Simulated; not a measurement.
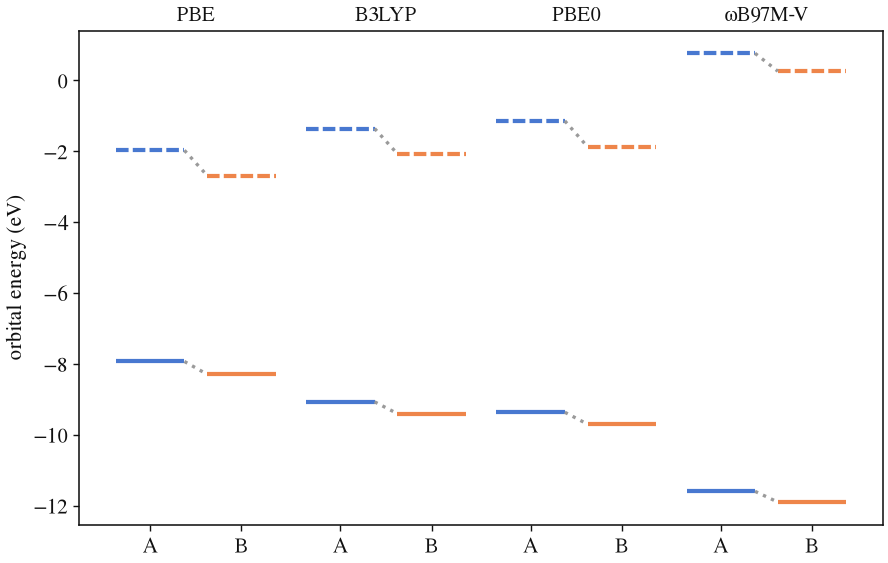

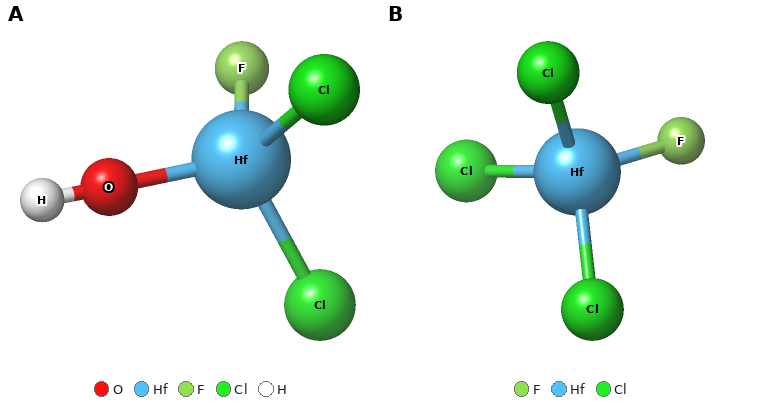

One change: A, HfHOCl₂F (SMILES [OH][Hf]([F])([Cl])[Cl]), becomes B, HfCl₃F (SMILES [F][Hf]([Cl])([Cl])[Cl]). OH on Hf is replaced by Cl. HOMO (solid) and LUMO (dashed) computed in def2-TZVPP at PBE0-D4/def2-TZVP geometries, both minima by their frequencies, gas phase. Empty levels above zero depend strongly on the basis.

What does the change do to HOMO and LUMO?

Answer. PBE: the HOMO falls by 0.36 eV, the LUMO falls by 0.71 eV, and the separation goes from 5.96 to 5.61 eV. B3LYP: the HOMO falls by 0.33 eV, the LUMO falls by 0.72 eV, and the separation goes from 7.71 to 7.33 eV. PBE0: the HOMO falls by 0.34 eV, the LUMO falls by 0.74 eV, and the separation goes from 8.22 to 7.83 eV. ωB97M-V: the HOMO falls by 0.30 eV, the LUMO falls by 0.51 eV, and the separation goes from 12.36 to 12.16 eV.

Do the functionals agree on the effect?

Answer. They agree on the direction for both levels; the HOMO shift lies between −0.36 and −0.30 eV and the LUMO shift between −0.74 and −0.51 eV, while the separations themselves differ by up to 6.6 eV between functionals.

Known limits of this run: core potentials past krypton; spin-orbit coupling is left out, and with Hf it can shift these values.
